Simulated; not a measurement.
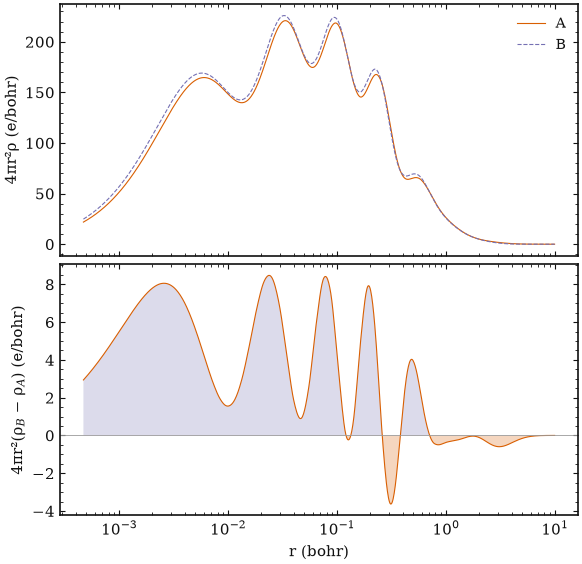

Two nuclei with the same 107 electrons, [Rn] 5f14 6d5 7s2 (high spin), were computed: Bh; Z = 108.8 with 107 electrons. Method: scalar-relativistic Kohn-Sham, PBE, spin-polarised, spherical densities, finite nucleus; computed with the in-house radial solver.

The plot shows both radial densities and the radial density of run B less that of run A; on the logarithmic r axis, areas aren't charges.

Assign A and B and describe the change of the density.

A is Bh; B is Z = 108.8 with 107 electrons. B holds 1.9 electrons more than A where the difference is positive (most at r = 0.024 bohr) and 1.9 electrons fewer where it is negative (most at r = 0.31 bohr), with no net change. The larger nuclear charge draws every shell in.

Of two timed runs behind this, the shorter took 0.66 s of wall time and the longer 0.88 s, on one thread (processor not recorded).
